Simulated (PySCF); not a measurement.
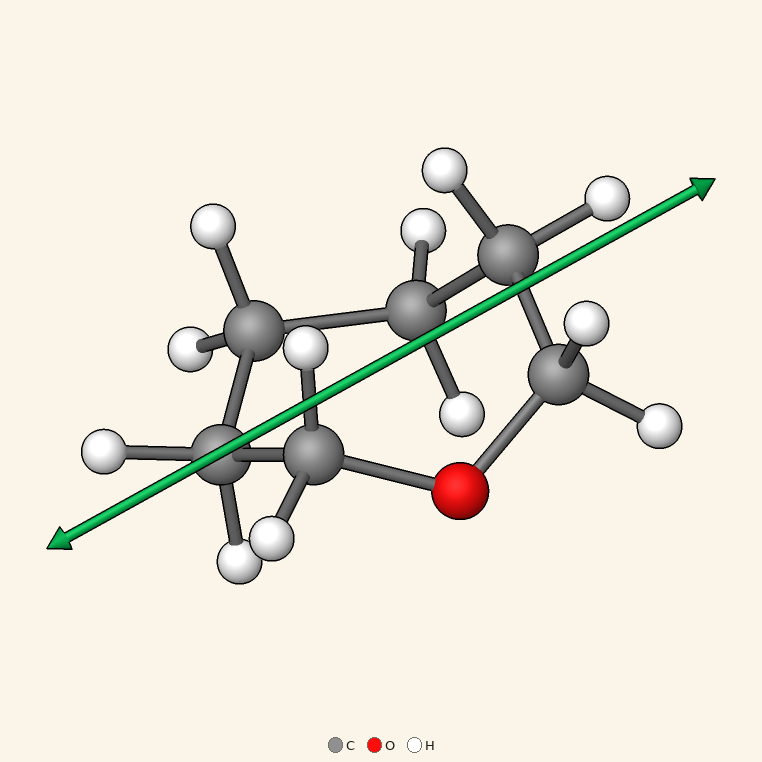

The double arrow shows the direction of the transition dipole to excited singlet state 3 (its length means nothing). The computed structure is the end point of a PBE0-D3(BJ)/def2-SVP optimisation. No frequency run is at hand to confirm it as a minimum. Method: TDDFT ωB97X-D/def2-SVPD, vertical, gas phase, core orbitals frozen in the response (PySCF 2.14.0).

### Where does the transition lie, and how strong is it?

8.14 eV (152 nm), oscillator strength 0.049, mainly HOMO → LUMO+1 (weight 0.62); transition dipole 1.26 D.

The TDDFT wB97X-D/def2-SVPD run behind this (19 atoms in its input) took 72 s (wall time) on one thread (processor not recorded).
